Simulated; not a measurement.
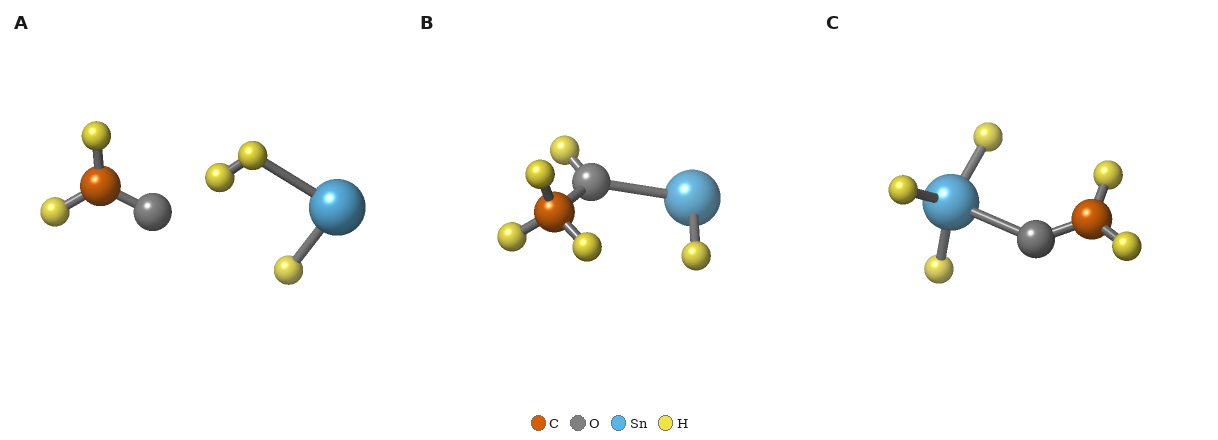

3 stationary structures of one formula. State: charge +1, singlet. Geometries: PBE0-D4/def2-TZVP. Electronic energies: B3LYP-D4/def2-TZVPP, without zero-point energy. No frequency run is at hand to confirm each as a minimum. Each is one conformer, not always the lowest.

Which is lowest in energy, and by how much?

Answer. B is lowest (Cs); C lies 1.405 eV above it (Cs), A lies 2.189 eV above it.

Cost: 3 timed runs behind this (B3LYP-D4/def2-TZVPP; inputs of 8 atoms) took 3 to 3.4 s of wall time each, on 2 threads of Arm Neoverse V1. The hosts were shared, so the times are rough. The program was a development build.
